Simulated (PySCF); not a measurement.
**C3H7FOSi2: density, localisation and related maps**

```xyz
14

C    -1.0499   -1.4595   -1.0457
C    -0.4585   -0.3205   -0.2907
C    -1.0467    0.3989    0.6767
F    -2.3124    0.1721    1.1165
Si    0.1940    1.7279    1.2508
Si    1.2556    0.5166   -0.4341
O     2.5483   -0.4328   -0.1301
H    -1.1031   -1.2127   -2.1062
H    -2.0512   -1.6953   -0.6875
H    -0.4198   -2.3440   -0.9466
H     0.5145    1.6088    2.6814
H    -0.2988    3.0916    1.0398
H     1.6271    0.9583   -1.7731
H     2.6002   -1.0100    0.6267
```

Geometry: GFN2-xTB.

These are results of wB97X-D/def2-SVPD, SCF density, gas phase (PySCF), not measurements.

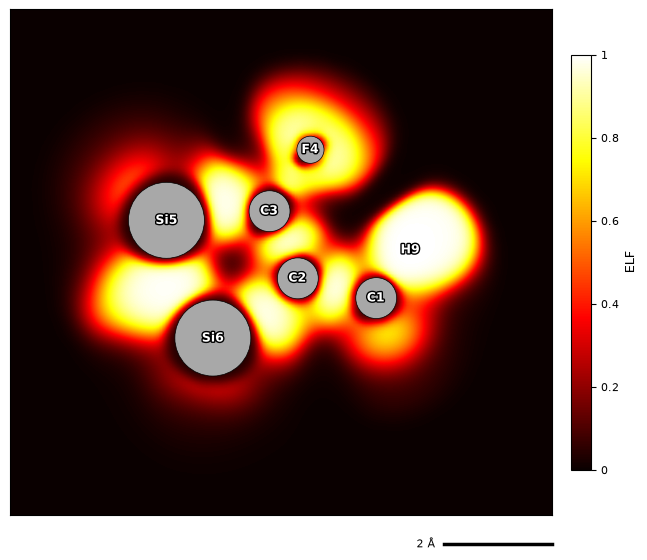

Figure 1. Electron localisation function on the plane of atoms C1, C2 and C3. Grey discs cover the atomic cores.

### What does the map show?

- The plane passes through C, F, Si and H nuclei.
- C–C (1.34 Å): the ELF peaks at about 0.90 between the atoms (a short, multiple covalent bond).
- C–F (1.36 Å): the ELF peaks at about 0.85 between the atoms; a polar covalent bond.
- C–Si (1.91 Å): the ELF peaks at about 0.95 between the atoms; a shared electron pair.
- Si–Si (2.33 Å): the ELF peaks at about 0.95 between the atoms (a covalent bond).
- C–C (1.49 Å): the ELF peaks at about 0.95 between the atoms (a covalent bond).
- The ELF also peaks beside F4, away from the bonds: lone-pair regions.

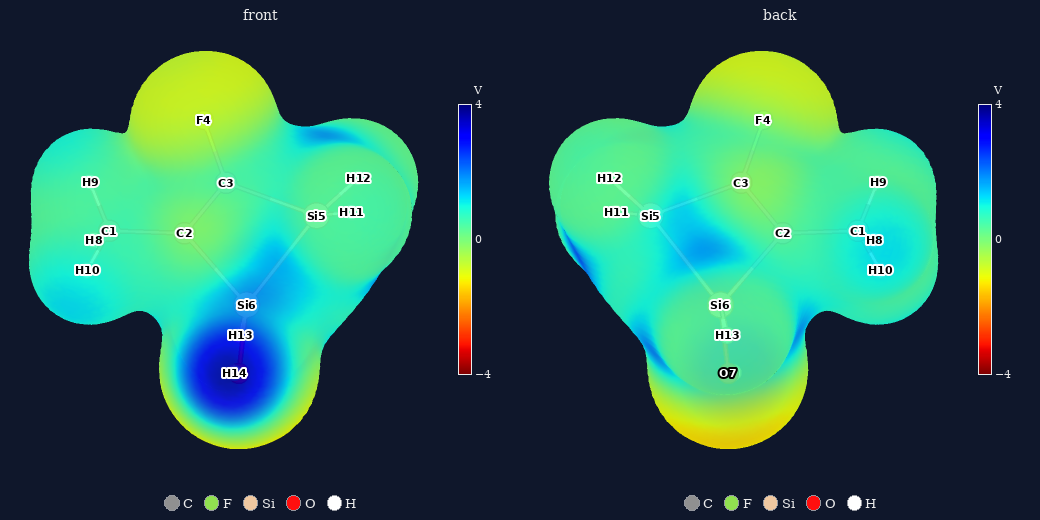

Figure 2. The electrostatic potential painted on the density surface at 0.004 e/bohr³, seen from the front and from behind; the colour scale runs from red (negative) to blue (positive).

### Describe the electrostatic potential map.

The most negative region (about −1.4 V) lies over O7, the most positive (about +3.5 V) over H14. O7 is a likely acceptor of a hydrogen bond.

### How polar is the molecule by this calculation?

Its dipole moment is 1.08 D.

The TDDFT wB97X-D/def2-SVPD run behind this (14 atoms in its input) took 63 s of wall time on one thread of Arm Neoverse V1, with a peak memory of 0.88 GiB. The host was shared with other jobs, which can slow a run.
